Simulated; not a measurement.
**CH6BNS: density, localisation and related maps**

```xyz
10

B     0.6081   -0.7376   -0.2029
S     1.9497   -1.1296   -1.3681
N    -0.0237    0.4977   -0.2645
C    -1.0974    0.9410    0.5928
H     0.2604    1.1768   -0.9538
H     0.2689   -1.5395    0.6151
H     2.1908   -2.3621   -0.9025
H    -0.8176    1.8334    1.1614
H    -2.0017    1.1712    0.0207
H    -1.3373    0.1488    1.3017
```

The reactant side of a reaction path; geometry: PBE0-D4/def2-TZVP.

Computed with RKS PBE0-D4/def2-TZVPP.

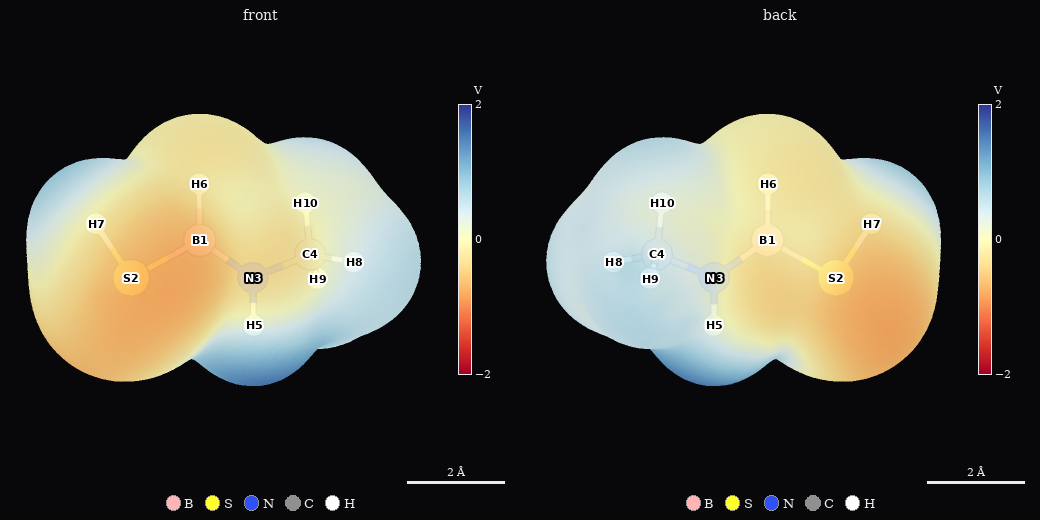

Figure 1. The electrostatic potential painted on the density surface at 0.001 e/bohr³, seen from the front and from behind; red is negative and blue positive.

Describe the electrostatic potential map.

The most negative region (about −0.8 V) lies over S2, the most positive (about +1.5 V) over H5.

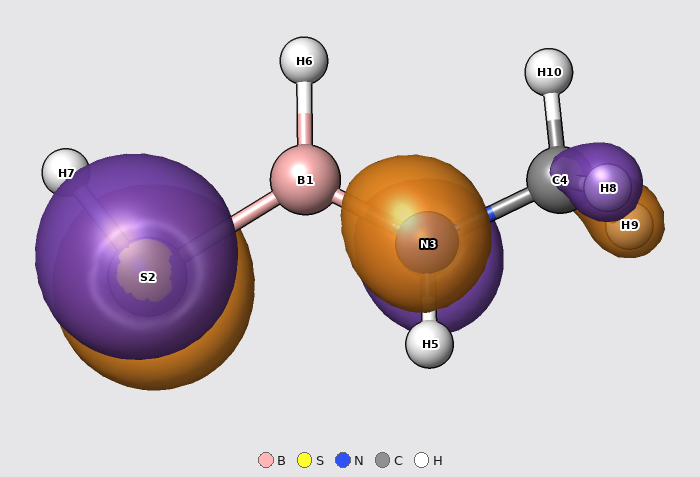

Figure 2. The HOMO at ±0.15 Å⁻³ᐟ² (orange and purple are the two phases), seen at a tilt.

Describe this orbital and give its energy.

It lies mainly on S2 (about 55 %) and N3 (about 25 %). Its energy is −6.90 eV.

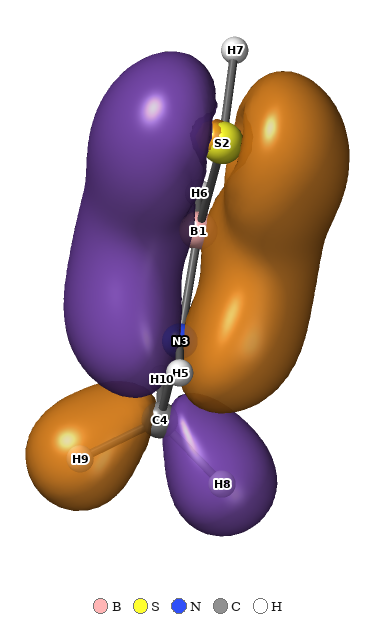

Figure 3. The HOMO−1 at ±0.1 Å⁻³ᐟ² (orange and purple are the two phases), seen at an oblique angle.

What is the character of this orbital?

Its weight (Hirshfeld) is mainly on S2 (about 30 %), N3 (about 30 %), B1 (about 20 %) and C4 (about 10 %). Its energy is −8.55 eV.

Timing: a run of the PBE0-D4/def2-TZVPP calculation behind this (10 atoms in its input) took 2.4 s (wall time) on 4 threads of Arm Neoverse V1. The command was `dft run in.yaml --threads 4 --pin off --events-out ev --progress --plain --max-ram 9574MiB`. The host was shared with other jobs. The program was a development build.
